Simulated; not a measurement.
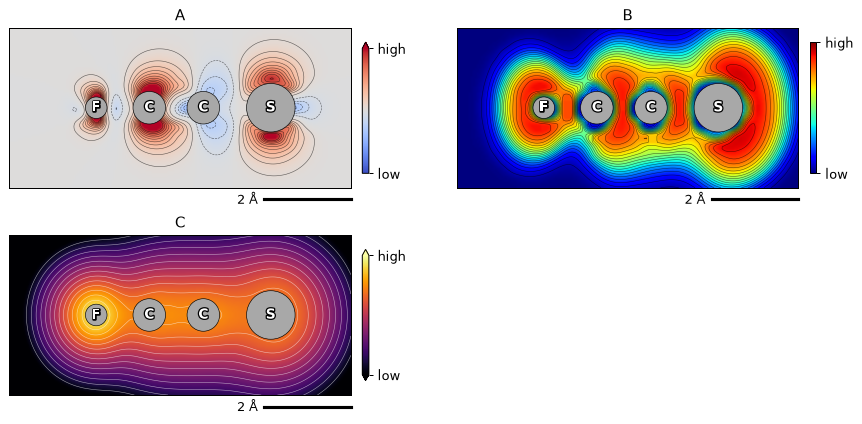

C2FS (charge +1, triplet): 3 fields on a plane that holds the molecular axis, with unlabelled colour scales. Grey discs cover the atomic cores.

Geometry: r2SCAN-D4/def2-TZVP.

All numbers below come from isolated molecule in a Gaussian basis; Kohn-Sham density functional theory, functional PBE0.

```yaml
atoms:
  - { symbol: C, position_ang: [0.0000, 0.0000, -0.7095] }
  - { symbol: C, position_ang: [0.0000, 0.0000, 0.5424] }
  - { symbol: F, position_ang: [0.0000, 0.0000, -1.9377] }
  - { symbol: S, position_ang: [0.0000, 0.0000, 2.1048] }
```

### Match the panels to the quantities (electron density, electron localisation function and spin density).

Panel A: spin density (confined to the atoms that carry the unpaired spin). Panel B: electron localisation function. Panel C: electron density. From the grid: C–F (1.23 Å): ρ is about 3.1 e/Å³ halfway; the ELF peaks at about 0.85 between the atoms; a shared but strongly polarised pair. C–C (1.25 Å): ρ at the midpoint is about 2.6 e/Å³; the ELF peaks at about 0.85 between the atoms (a multiple bond).

The run behind this (4 atoms in its input) took 2.4 s (wall time) on 2 threads of Intel Xeon 6975P-C (Granite Rapids). Launch command: `dft run input.yaml --threads 2 --pin off --max-ram 4350MiB --events-out events.jsonl --progress --plain --runs-dir runs`. The host was shared, so the time is rough. The program was a development build.
